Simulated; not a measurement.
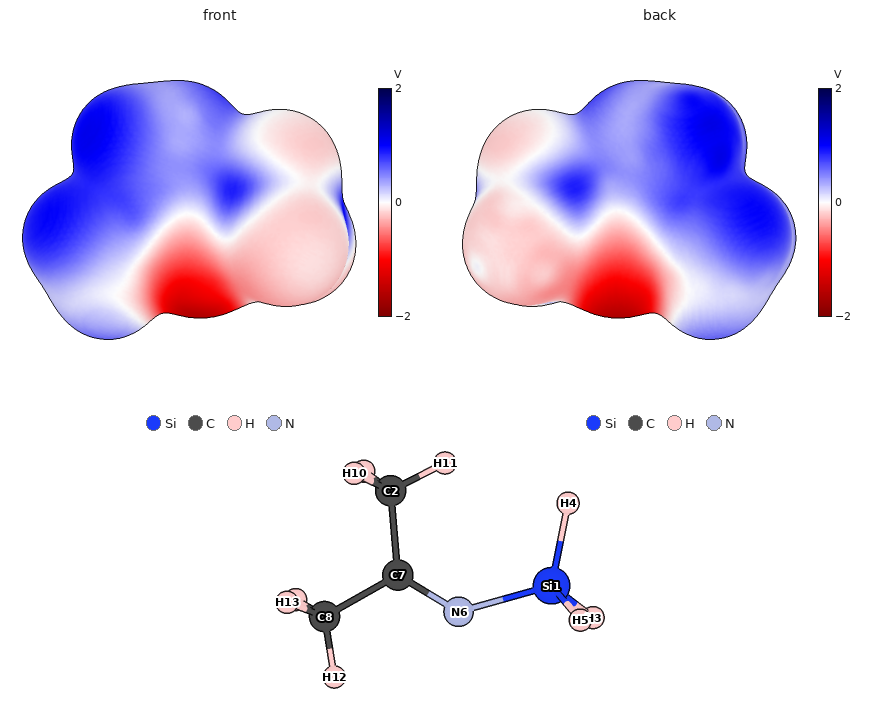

Figure 1: C3H9NSi. The molecular electrostatic potential painted on the density surface at 0.002 e/bohr³, seen from the front and from behind; red is negative and blue positive. The bare structure is drawn below in the same view.

The product side of a reaction path; geometry: PBE0-D4/def2-TZVP.

These are results of RKS PBE0-D4/def2-TZVPP, not measurements.

```xyz
14

Si   -1.8977    0.3445    1.2439
C     0.9673   -1.0417    0.2735
H    -3.2185    0.0658    0.6247
H    -1.5724   -0.7951    2.1579
H    -1.9923    1.5748    2.0703
N    -0.7867    0.6649   -0.0330
C     0.3008    0.1311   -0.3928
C     1.0364    0.6748   -1.5841
H     1.0845   -1.8610   -0.4421
H     1.9752   -0.7651    0.5973
H     0.4040   -1.3999    1.1335
H     0.4920    1.5129   -2.0140
H     2.0409    0.9997   -1.2949
H     1.1665   -0.1056   -2.3405
```

> Describe the electrostatic potential map.

The most negative region (about −1.5 V) lies over N6, the most positive (about +1.1 V) over H9 and H10. N6 is a likely acceptor of a hydrogen bond.

Cost: the PBE0-D4/def2-TZVPP run behind this (14 atoms in its input) took 1.8 s of wall time on 8 threads of Intel Xeon Platinum 8488C. Launch command: `dft run in.yaml --threads 8 --pin off --events-out ev --progress --plain --max-ram 19148MiB`. The host was shared with other jobs. The program was a development build.
